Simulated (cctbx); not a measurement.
# What bonding does to the structure factors of NaWO₃

NaWO₃ in the cubic space group Pm3̄m, with a = 3.915 Å. Static structure factors of the conventional cell, from a density by PBE in GPAW (a 550 eV cutoff and 5 × 5 × 5 k-points), are set against those of free spherical atoms at the same places. The geometry is the one relaxed with PBE. The right panel gives the relative changes of the structure factors for X-rays and for electrons, without the weakest reflections.

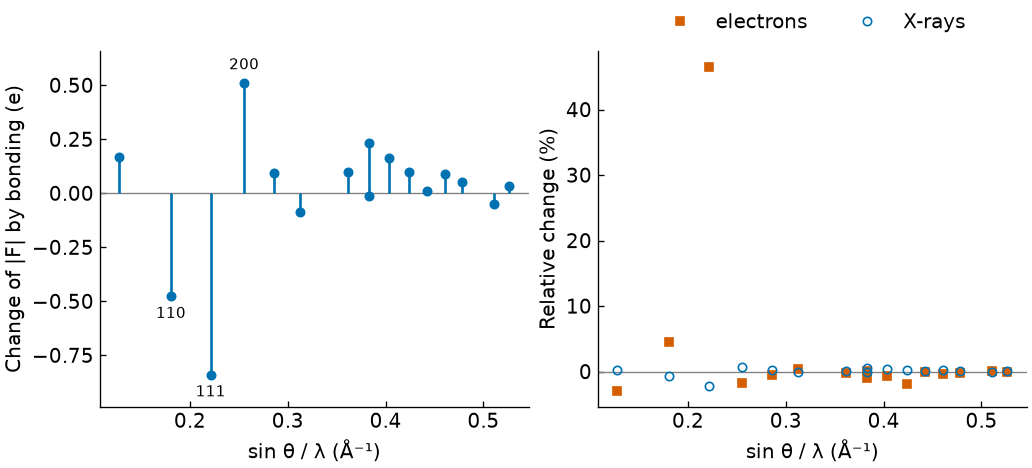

Among the reflections shown the largest change is on 111: |F| goes from 37.19 to 36.34 e, a change of −2.3 %. Past 0.36 Å⁻¹ no reflection shown changes by more than 0.24 e. The outer electrons, which bonding moves, are spread out in space, so they scatter to low angles; the compact cores rule the rest. Electrons feel the nuclei and the electrons together, and at low angles the two nearly cancel, so the same change of density weighs more: for electrons the structure factor of 111 changes by 46.5 %, for X-rays by −2.3 %.

The structure is taken as given: this run doesn't tell whether it is the form that the compound takes at room conditions.

Values given without a source come from calculations.

Wall times in the study that this comes from, which may hold more runs than are used here (NaWO3), on shared hosts:

| program | run | level | atoms | k-mesh | cutoff | hardware | wall time |
| --- | --- | --- | --- | --- | --- | --- | --- |
| GPAW | SCF and density | PBE | 5 | 5×5×5 | 550 eV | 4 MPI ranks of Arm Neoverse V1 | 9.9 s |
| cctbx | structure factors | – | – | – | – | 1 thread of Arm Neoverse V1 | 0.37 s |

Each time is that of one step. Some steps read the files of earlier runs, which need not all be listed here.
